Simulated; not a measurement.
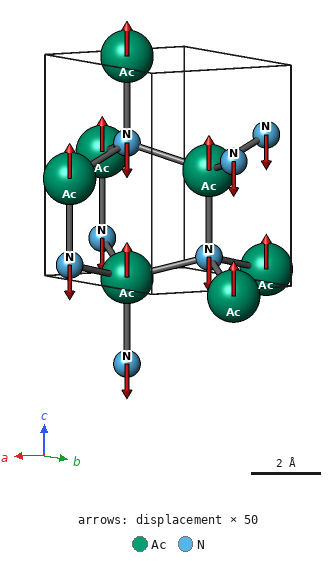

This is a relaxation of solid AcN (built on the wurtzite type) (coarse preliminary run). The starting structure is drawn; red arrows show the displacements (the part carried along by the change of the cell is left out), magnified 50 times.

Style: ball-and-stick. Shown: the cell of the calculation, from a free direction.

Case: volume 25.662 Å^3/atom.

The calculation used DFT PBEsol, scalar-relativistic, plane waves, PAW. Set-up: plane-wave cutoff 600 eV; k-point mesh 6 × 6 × 4; occupations gaussian; smearing width 0.05 eV; no spin polarisation; cell relaxed at fixed volume; force threshold 0.04 eV/Å; at most 40 steps.

### Describe the change and its energy.

The largest moves relative to the cell, 0.021 Å, are those of Ac and N atoms. By element the largest moves are Ac 0.021 Å, N 0.021 Å. The drawn cell changes at constant volume: a = b 4.249 → 4.276 Å (+0.6 %), c 6.564 → 6.481 Å (−1.3 %). Near-neighbour distances that change, for instance: Ac–N 2.569 → 2.580 Å. The space group stays P6_3mc (No. 186). The energy falls by 4.4 meV per cell of the calculation in 1 accepted move (2 points after the start). The largest force component goes from 0.042 to 0.032 eV/Å. The pressure goes from −3.98 to −4.14 GPa. The SCF was repeated once at an unchanged geometry on a basis and grid sized afresh for the cell, which shifted the energy by less than 0.05 meV per cell of the calculation at most. The run took 9.6 s on 4 threads of Arm Neoverse V1, with other jobs on the host, peak memory 0.63 GiB.
